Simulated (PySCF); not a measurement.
## Electronic structure of CuN (charge +1, quartet) in real space

```yaml
atoms:
  - { symbol: Cu, position_ang: [0.0000, 0.0000, -0.3420] }
  - { symbol: N, position_ang: [0.0000, 0.0000, 1.5370] }
```

All numbers below come from PBE0/def2-TZVPPD, non-relativistic Hamiltonian with scalar-relativistic core potentials where named, at a bond length of 1.879 Å in PySCF 2.14.0.

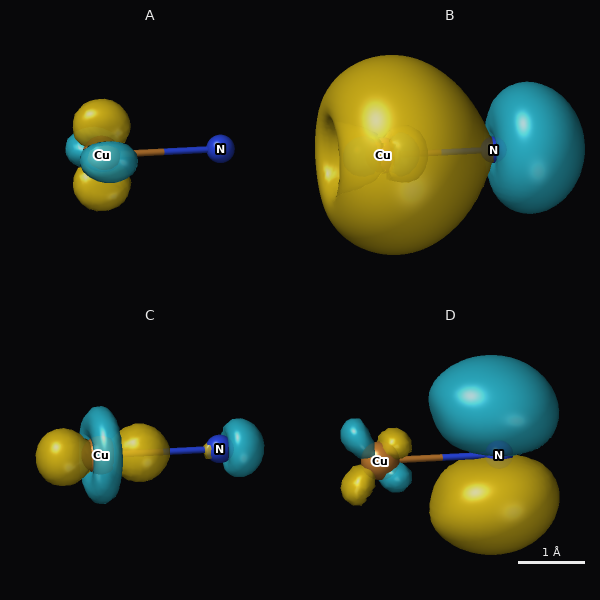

Figure 1. Four frontier β-spin orbitals, each drawn at the value that holds 80 % of its norm (yellow and cyan are the two phases), in no order; of a degenerate pair one member is drawn.

Question: Label each orbital by symmetry, say whether it is occupied, and order them by energy.

Answer: Orbital A: δ, occupied in this spin, −16.58 eV; almost wholly on Cu.
Orbital C: σ, occupied in this spin, −16.39 eV; mainly on Cu (85 %).
Orbital B: σ, empty in this spin, −11.09 eV; shared between the atoms (Cu 50 %, N 50 %).
Orbital D: π, empty in this spin, −9.37 eV; mainly on N (85 %).

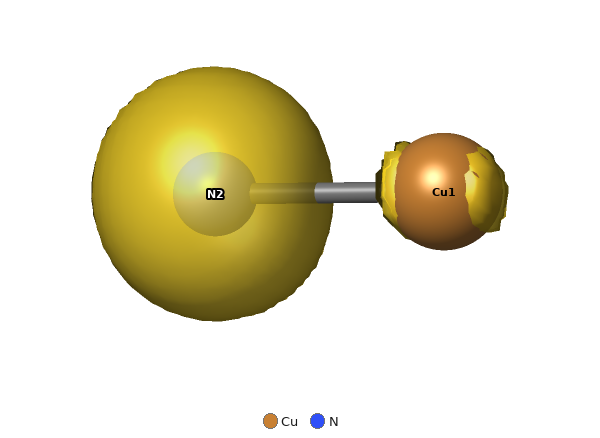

Figure 2. Isosurface of the spin density at +0.15 e/Å³ (yellow), seen from one side.

Question: Where is the unpaired spin?

Answer: The unpaired spin (3 electrons) lies mostly on N2 (about 2.6) and Cu1 (about 0.4), in electrons by Hirshfeld's partition.

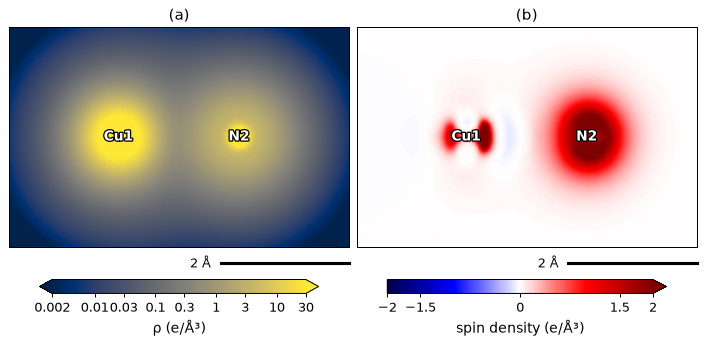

Figure 3. (a) total electron density; (b) spin density (α minus β) on a plane that holds the molecular axis.

Question: What do the fields say about this system?

Answer:
- Atoms in the plane: Cu and N.
- Cu–N (1.88 Å): ρ at the midpoint is about 0.76 e/Å³.

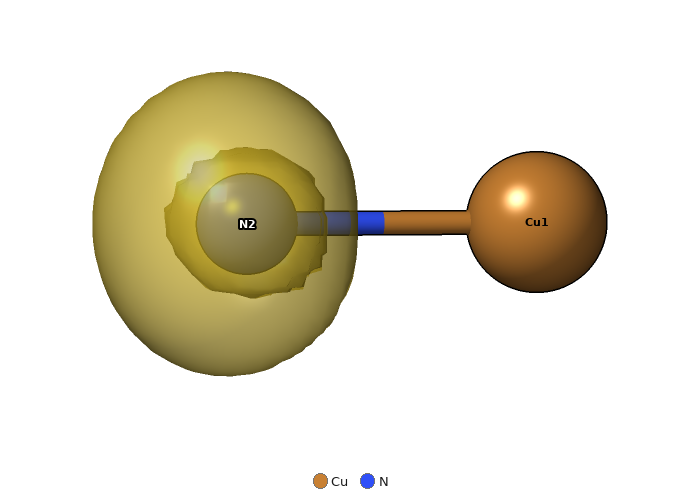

Figure 4. Isosurface of the electron localisation function at 0.8 (yellow), seen from one side. Only the valence region is drawn (cores and ρ < 0.01 e/Å³ removed).

Question: What do the ELF domains correspond to?

Answer: The ELF exceeds this value in one region wrapped around N (its valence shell). Along the contacts the grid gives the following. Cu–N (1.88 Å): the ELF peaks at about 0.85 in the valence shell of N, 0.6 Å from its nucleus, and is about 0.25 at the midpoint.
